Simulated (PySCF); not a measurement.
System: C$_{5}$H$_{12}$Si (SMILES C=CCCC[SiH3]).

```yaml
atoms:
  - { symbol: C, position_ang: [-3.3142, 0.1354, 0.1954] }
  - { symbol: C, position_ang: [-2.2289, 0.4104, -0.5027] }
  - { symbol: C, position_ang: [-1.0156, -0.4599, -0.5620] }
  - { symbol: C, position_ang: [0.2210, 0.2677, -0.0225] }
  - { symbol: C, position_ang: [1.4694, -0.6071, -0.0844] }
  - { symbol: Si, position_ang: [3.0204, 0.2627, 0.5884] }
  - { symbol: H, position_ang: [-4.1652, 0.7947, 0.2161] }
  - { symbol: H, position_ang: [-3.3996, -0.7690, 0.7757] }
  - { symbol: H, position_ang: [-2.1679, 1.3270, -1.0760] }
  - { symbol: H, position_ang: [-0.8291, -0.7469, -1.6018] }
  - { symbol: H, position_ang: [-1.1838, -1.3711, 0.0161] }
  - { symbol: H, position_ang: [0.3825, 1.1785, -0.6042] }
  - { symbol: H, position_ang: [0.0324, 0.5668, 1.0115] }
  - { symbol: H, position_ang: [1.6358, -0.9139, -1.1198] }
  - { symbol: H, position_ang: [1.2863, -1.5247, 0.4795] }
  - { symbol: H, position_ang: [3.2794, 1.4709, -0.1978] }
  - { symbol: H, position_ang: [4.1651, -0.6444, 0.4874] }
  - { symbol: H, position_ang: [2.8033, 0.6291, 1.9895] }
```

Geometry: GFN2-xTB.

Computed with PySCF, CAM-B3LYP/def2-SVPD, SCF density, gas phase.

> Predict the electron density and electron localisation function between the atoms.

C–Si (1.90 Å): the density is about 0.94 e/Å³ at the midpoint; the ELF peaks at about 0.95 between the atoms, as expected for a covalent bond.
C–C (1.49 Å): the density is about 1.8 e/Å³ at the midpoint; the ELF peaks at about 0.95 between the atoms: localised, covalent bonding.
Si–H (1.46 Å): the density is about 0.79 e/Å³ at the midpoint; the ELF climbs to about 1 towards the hydrogen, as it does in any bond to H.

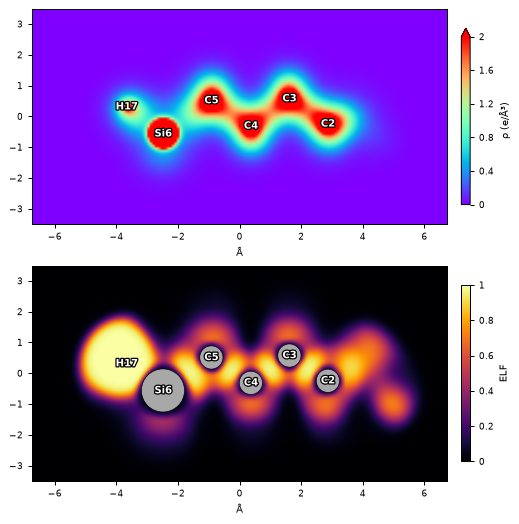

Computed electron density and electron localisation function on the plane of atoms C5, Si6 and H17, in this order. Grey discs cover the atomic cores in the ELF map. 

Run time: the TDDFT CAM-B3LYP/def2-SVPD run behind this (18 atoms in its input) took 95 s of wall time on one thread of Arm Neoverse N1, with a peak memory of 1 GiB. The host was shared with other jobs, which can slow a run.
